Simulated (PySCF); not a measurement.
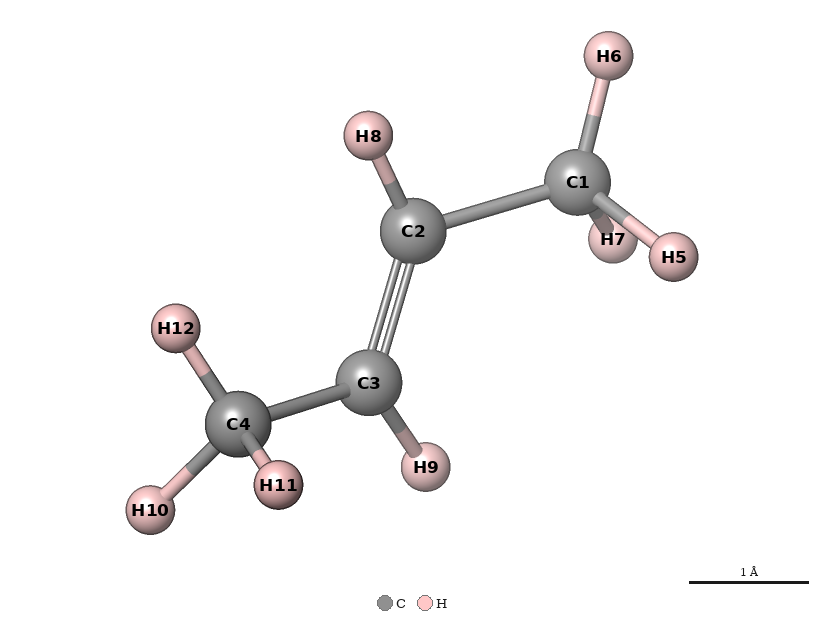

Orthographic view. Distant atoms are faded towards the background colour. Geometry: a frame of a GFN2-xTB molecular-dynamics simulation, not a minimum.

Write a MOL file (V2000) with the atoms in numerical order, bonds sorted by atom number with the orders drawn, and coordinates in the frame of the picture: x right, y up, z towards the viewer, origin at the mean position.

```
C4H8
                    3D

 12 11  0  0  0  0  0  0  0  0999 V2000
    1.4300    1.0600   -0.6900 C   0  0  0  0  0  0  0  0  0  0  0  0
    0.0500    0.6500   -0.2800 C   0  0  0  0  0  0  0  0  0  0  0  0
   -0.3300   -0.6300   -0.1400 C   0  0  0  0  0  0  0  0  0  0  0  0
   -1.4300   -0.9800    0.8400 C   0  0  0  0  0  0  0  0  0  0  0  0
    2.2400    0.4300    0.0400 H   0  0  0  0  0  0  0  0  0  0  0  0
    1.6900    2.1200   -0.6100 H   0  0  0  0  0  0  0  0  0  0  0  0
    1.7300    0.5800   -1.6700 H   0  0  0  0  0  0  0  0  0  0  0  0
   -0.3300    1.4500    0.1700 H   0  0  0  0  0  0  0  0  0  0  0  0
    0.1500   -1.3400   -0.8700 H   0  0  0  0  0  0  0  0  0  0  0  0
   -2.1700   -1.7000    0.3700 H   0  0  0  0  0  0  0  0  0  0  0  0
   -1.0900   -1.4900    1.8100 H   0  0  0  0  0  0  0  0  0  0  0  0
   -1.9500   -0.1700    1.0400 H   0  0  0  0  0  0  0  0  0  0  0  0
  1  2  1  0
  1  5  1  0
  1  6  1  0
  1  7  1  0
  2  3  2  0
  2  8  1  0
  3  4  1  0
  3  9  1  0
  4 10  1  0
  4 11  1  0
  4 12  1  0
M  END
```

The PBE0/pcSseg-1 NMR shielding run behind this (12 atoms in its input) took 18 s (wall time) on one thread (processor not recorded).
